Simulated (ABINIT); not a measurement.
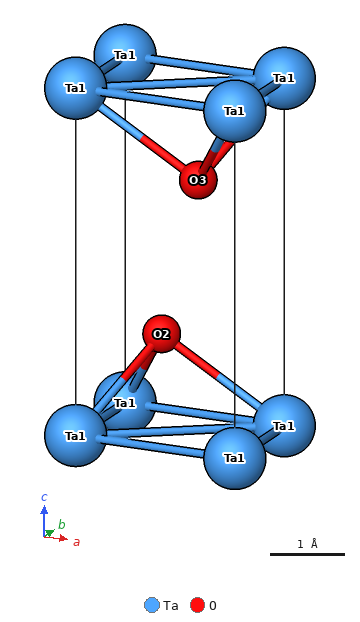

*The structure as given in the input (ball-and-stick view of the cell of the calculation, seen slightly off an axis; atoms are numbered from 1 in the order of the input).*

**TaO2: positron calculation (part 1 of 2)**

- system: TaO2 (3 atoms in the cell)
- method: Kohn-Sham DFT of a periodic cell, LDA-PZ, JTH PAW LDA v2.0, no spin polarisation (ABINIT 10.8.3)

The structure was built on a prototype by a generator; it need not be a known phase.

Input file:
```
# Datasets
ndtset 2

# Pseudopotentials
pp_dirpath "./"
pseudos "Ta.LDA_PW-JTH.xml, O.LDA_PW-JTH.xml"

# Structure
acell 3*1.0
rprim
     5.6034229156     0.0000000000     0.0000000000
    -2.8017114484     4.8527065926     0.0000000000
     0.0000000000     0.0000000000     9.0394841302
ntypat 2
znucl 73 8
natom 3
typat 1 2 2
xred
            0.0            0.0            0.0
            1/3            2/3   0.2520000000
            2/3            1/3   0.7480000000

# Plane-wave basis
ecut 19.0
pawecutdg 38.0

# Exchange and correlation
ixc 2

# SCF cycle
nstep 80

# Output
iomode 3
prteig 0
prtebands 0
prtwf 0

# Dataset 1: electrons
kptopt1 1
ngkpt1 7 7 4
nshiftk1 1
shiftk1 0.0 0.0 0.0
nband1 17
occopt1 3
tsmear1 0.05 eV
tolvrs1 1.0e-10
prtden1 1

# Dataset 2: positron in the electrons' density
positron2 1
ixcpositron2 1
getden2 1
kptopt2 0
nkpt2 1
kpt2 0.0 0.0 0.0
nband2 1
occopt2 2
occ2 1.0
posocc2 1.0
toldfe2 1.0e-7
nline2 10
nnsclo2 2
optforces2 0
optstress2 0
prtden2 0
```

Command:
```bash
abinit run.abi > log 2>&1
```

What the program printed:
```
.Version 10.8.3 of ABINIT
 DATASET    1 : space group P-3 m 1 (#164); Bravais hP (primitive hexag.)
================================================================================
 Values of the parameters that define the memory need for DATASET  1.
     intxc =       0    ionmov =       0      iscf =      17    lmnmax =      18
     lnmax =       6     mgfft =      36  mpssoang =       3    mqgrid =    3001
     natom =       3  nloc_mem =       2    nspden =       1   nspinor =       1
    nsppol =       1      nsym =      12    n1xccc =       1    ntypat =       2
    occopt =       3   xclevel =       1
       mpw =        1002          nfft =       20736          nkpt =          28
 PAW method is used; the additional fine FFT grid is defined by:
   mgfftf=        54    nfftf =     55296
================================================================================
================================================================================

 DATASET    2 : space group P-3 m 1 (#164); Bravais hP (primitive hexag.)
================================================================================
 Values of the parameters that define the memory need for DATASET  2.
     intxc =       0    ionmov =       0      iscf =      17    lmnmax =      18
     lnmax =       6     mgfft =      36  mpssoang =       3    mqgrid =    3001
     natom =       3  nloc_mem =       2    nspden =       1   nspinor =       1
    nsppol =       1      nsym =      12    n1xccc =       1    ntypat =       2
    occopt =       2   xclevel =       1
       mpw =         495          nfft =       20736          nkpt =           1
 PAW method is used; the additional fine FFT grid is defined by:
   mgfftf=        54    nfftf =     55296
================================================================================
================================================================================

--------------------------------------------------------------------------------
------------- Echo of variables that govern the present computation ------------
--------------------------------------------------------------------------------
 -outvars: echo values of preprocessed input variables --------
            acell      1.0000000000E+00  1.0000000000E+00  1.0000000000E+00 Bohr
              amu      1.80947900E+02  1.59994000E+01
             ecut      1.90000000E+01 Hartree
           getden1          0
           getden2          1
              ixc           2
           jdtset        1    2
           kptopt1          1
           kptopt2          0
         kptrlatt        7    0    0      0    7    0      0    0    4
          kptrlen1     3.61579365E+01
          kptrlen2     3.00000000E+01
            natom           3
            nband1         17
            nband2          1
           ndtset           2
            ngfft          24      24      36
          ngfftdg          32      32      54
             nkpt1         28
             nkpt2          1
            nline1          4
            nline2         10
           nnsclo1          0
           nnsclo2          2
            nstep          80
             nsym          12
           ntypat           2
           occopt1          3
           occopt2          2
        optforces1          2
        optforces2          0
        optstress1          1
        optstress2          0
        pawecutdg      3.80000000E+01 Hartree
         positron1          0
         positron2          1
           prtden1          1
           prtden2          0
        prtebands           0
           prteig           0
            prtwf           0
            rprim      5.6034229156E+00  0.0000000000E+00  0.0000000000E+00
                      -2.8017114484E+00  4.8527065926E+00  0.0000000000E+00
                       0.0000000000E+00  0.0000000000E+00  9.0394841302E+00
           shiftk1     0.00000000E+00  0.00000000E+00  0.00000000E+00
           shiftk2     5.00000000E-01  5.00000000E-01  5.00000000E-01
          spgroup         164
           toldfe1     0.00000000E+00 Hartree
           toldfe2     1.00000000E-07 Hartree
           tolvrs1     1.00000000E-10
           tolvrs2     0.00000000E+00
           tsmear1     1.83746611E-03 Hartree
           tsmear2     1.00000000E-02 Hartree
            typat      1  2  2
           useylm           1
           xangst      0.0000000000E+00  0.0000000000E+00  0.0000000000E+00
                       3.3161772489E-09  1.7119611588E+00  1.2054392272E+00
                       1.4826018556E+00  8.5598057942E-01  3.5780497696E+00
            xcart      0.0000000000E+00  0.0000000000E+00  0.0000000000E+00
                       6.2666667854E-09  3.2351377284E+00  2.2779500008E+00
                       2.8017114609E+00  1.6175688642E+00  6.7615341294E+00
             xred      0.0000000000E+00  0.0000000000E+00  0.0000000000E+00
                       3.3333333333E-01  6.6666666667E-01  2.5200000000E-01
                       6.6666666667E-01  3.3333333333E-01  7.4800000000E-01
            znucl       73.00000    8.00000

================================================================================

 chkinp: Checking input parameters for consistency, jdtset=   1.

 chkinp: Checking input parameters for consistency, jdtset=   2.

================================================================================
== DATASET  1 ==================================================================

--- !DatasetInfo
iteration_state: {dtset: 1, }
dimensions: {natom: 3, nkpt: 28, mband: 17, nsppol: 1, nspinor: 1, nspden: 1, mpw: 1002, }
cutoff_energies: {ecut:  19.0, pawecutdg:  38.0, }
electrons: {nelect:   2.50000000E+01, charge:   0.00000000E+00, occopt:   3.00000000E+00, tsmear:   1.83746611E-03, }
meta: {optdriver: 0, ionmov: 0, optcell: 0, iscf: 17, paral_kgb: 0, }
...

 Exchange-correlation functional for the present dataset will be:
  LDA: Perdew-Zunger-Ceperley-Alder - ixc=2
  J.P.Perdew and A.Zunger, PRB 23, 5048 (1981)

 Real(R)+Recip(G) space primitive vectors, cartesian coordinates (Bohr,Bohr^-1):
 R(1)=  5.6034229  0.0000000  0.0000000  G(1)=  0.1784623  0.1030353  0.0000000
 R(2)= -2.8017114  4.8527066  0.0000000  G(2)=  0.0000000  0.2060706  0.0000000
 R(3)=  0.0000000  0.0000000  9.0394841  G(3)=  0.0000000  0.0000000  0.1106258
 Unit cell volume ucvol=  2.4579955E+02 bohr^3
 Angles (23,13,12)=  9.00000000E+01  9.00000000E+01  1.20000000E+02 degrees

 Coarse grid specifications (used for wave-functions):

 getcut: wavevector=  0.0000  0.0000  0.0000  ngfft=  24  24  36
         ecut(hartree)=     19.000   => boxcut(ratio)=   2.02963

 Fine grid specifications (used for densities):

 getcut: wavevector=  0.0000  0.0000  0.0000  ngfft=  32  32  54
         ecut(hartree)=     38.000   => boxcut(ratio)=   2.05797

--- Pseudopotential description ------------------------------------------------
- pspini: atom type   1  psp file is ./Ta.LDA_PW-JTH.xml
 Pseudopotential format is: paw10
 basis_size (lnmax)=  6 (lmn_size= 18), orbitals=   0   0   1   1   2   2
 Spheres core radius: rc_sph= 2.41973345
 Shapefunction is SIN type: shapef(r)=[sin(pi*r/rshp)/(pi*r/rshp)]**2
 Radius for shape functions =  2.11065461
 Compensation charge density is not taken into account in XC energy/potential

- pspini: atom type   2  psp file is ./O.LDA_PW-JTH.xml
 Pseudopotential format is: paw10
 basis_size (lnmax)=  4 (lmn_size=  8), orbitals=   0   0   1   1
 Spheres core radius: rc_sph= 1.41465230
 Shapefunction is SIN type: shapef(r)=[sin(pi*r/rshp)/(pi*r/rshp)]**2
 Radius for shape functions =  1.20231231
 Compensation charge density is not taken into account in XC energy/potential

   2.11888387E+03                                ecore*ucvol(ha*bohr**3)
--------------------------------------------------------------------------------

================================================================================

--- !BeginCycle
iteration_state: {dtset: 1, }
solver: {iscf: 17, nstep: 80, nline: 4, wfoptalg: 10, }
tolerances: {tolvrs: 1.00E-10, }
...

     iter   Etot(hartree)      deltaE(h)  residm     nres2
 ETOT  1  -89.446373388842    -8.945E+01 1.328E+01 4.236E+00
 ETOT  2  -91.675267278385    -2.229E+00 1.264E-01 1.158E+01
 ETOT  3  -91.656294257995     1.897E-02 3.854E-02 5.813E+00
 ETOT  4  -91.635503476370     2.079E-02 1.057E-02 5.546E-01
 ETOT  5  -91.635508511212    -5.035E-06 3.785E-02 7.406E-02
 ETOT  6  -91.635599065590    -9.055E-05 5.044E-03 8.931E-03
 ETOT  7  -91.635587737486     1.133E-05 6.697E-03 1.365E-03
 ETOT  8  -91.635589876267    -2.139E-06 9.252E-04 2.958E-04
 ETOT  9  -91.635588690623     1.186E-06 1.045E-03 7.209E-05
 ETOT 10  -91.635588295696     3.949E-07 4.830E-04 4.286E-06
 ETOT 11  -91.635588336533    -4.084E-08 7.743E-04 1.628E-06
 ETOT 12  -91.635588336414     1.189E-10 4.280E-04 2.175E-07
 ETOT 13  -91.635588335765     6.492E-10 6.506E-04 3.943E-08
 ETOT 14  -91.635588335714     5.016E-11 3.127E-04 1.009E-09
 ETOT 15  -91.635588335734    -1.971E-11 4.627E-04 5.900E-10
 ETOT 16  -91.635588335731     2.998E-12 2.020E-04 2.824E-11

 At SCF step   16       nres2   =  2.82E-11 < tolvrs=  1.00E-10 =>converged.

 Cartesian components of stress tensor (hartree/bohr^3)
  sigma(1 1)=  2.83958426E-04  sigma(3 2)=  0.00000000E+00
  sigma(2 2)=  2.83958433E-04  sigma(3 1)=  0.00000000E+00
  sigma(3 3)=  6.53278308E-04  sigma(2 1)= -6.84843047E-11

--- !ResultsGS
iteration_state: {dtset: 1, }
comment   : Summary of ground state results
lattice_vectors:
- [  5.6034229,   0.0000000,   0.0000000, ]
- [ -2.8017114,   4.8527066,   0.0000000, ]
- [  0.0000000,   0.0000000,   9.0394841, ]
lattice_lengths: [   5.60342,    5.60342,    9.03948, ]
lattice_angles: [ 90.000,  90.000, 120.000, ] # degrees, (23, 13, 12)
lattice_volume:   2.4579955E+02
convergence: {deltae:  2.998E-12, res2:  2.824E-11, residm:  2.020E-04, diffor: null, }
etotal    :  -9.16355883E+01
entropy   :   0.00000000E+00
fermie    :   9.14129128E-02
cartesian_stress_tensor: # hartree/bohr^3
- [  2.83958426E-04,  -6.84843047E-11,   0.00000000E+00, ]
- [ -6.84843047E-11,   2.83958433E-04,   0.00000000E+00, ]
- [  0.00000000E+00,   0.00000000E+00,   6.53278308E-04, ]
pressure_GPa:  -1.1976E+01
xred      :
- [  0.0000E+00,   0.0000E+00,   0.0000E+00, Ta]
- [  3.3333E-01,   6.6667E-01,   2.5200E-01,  O]
- [  6.6667E-01,   3.3333E-01,   7.4800E-01,  O]
cartesian_forces: # hartree/bohr
- [  1.64022881E-26,   2.84095963E-26,  -0.00000000E+00, ]
- [ -8.20114404E-27,   4.26143945E-26,  -3.42638886E-02, ]
- [ -8.20114404E-27,  -7.10239908E-26,   3.42638886E-02, ]
force_length_stats: {min:   3.28045762E-26, max:   3.42638886E-02, mean:   2.28425924E-02, }
...

 Integrated electronic density in atomic spheres:
 ------------------------------------------------
 Atom  Sphere_radius  Integrated_density
    1        2.41973         10.69096300
    2        1.41465          4.51868205
    3        1.41465          4.51868205

================================================================================

 ----iterations are completed or convergence reached----

 Mean square residual over all n,k,spin=   52.737E-08; max=  20.205E-05
 reduced coordinates (array xred) for    3 atoms
       0.000000000000      0.000000000000      0.000000000000
       0.333333333333      0.666666666667      0.252000000000
       0.666666666667      0.333333333333      0.748000000000
 rms dE/dt=  1.4601E-01; max dE/dt=  3.0973E-01; dE/dt below (all hartree)
    1       0.000000000000      0.000000000000      0.000000000000
    2       0.000000000000     -0.000000000000      0.309727877614
    3       0.000000000000      0.000000000000     -0.309727877614

 cartesian coordinates (angstrom) at end:
    1      0.00000000000000     0.00000000000000     0.00000000000000
    2      0.00000000331618     1.71196115884036     1.20543922718755
    3      1.48260185564586     0.85598057942018     3.57804976958844

 cartesian forces (hartree/bohr) at end:
    1      0.00000000000000     0.00000000000000    -0.00000000000000
    2     -0.00000000000000     0.00000000000000    -0.03426388864154
    3     -0.00000000000000    -0.00000000000000     0.03426388864154
 frms,max,avg= 1.6152152E-02 3.4263889E-02   0.000E+00  0.000E+00  0.000E+00 h/b
```
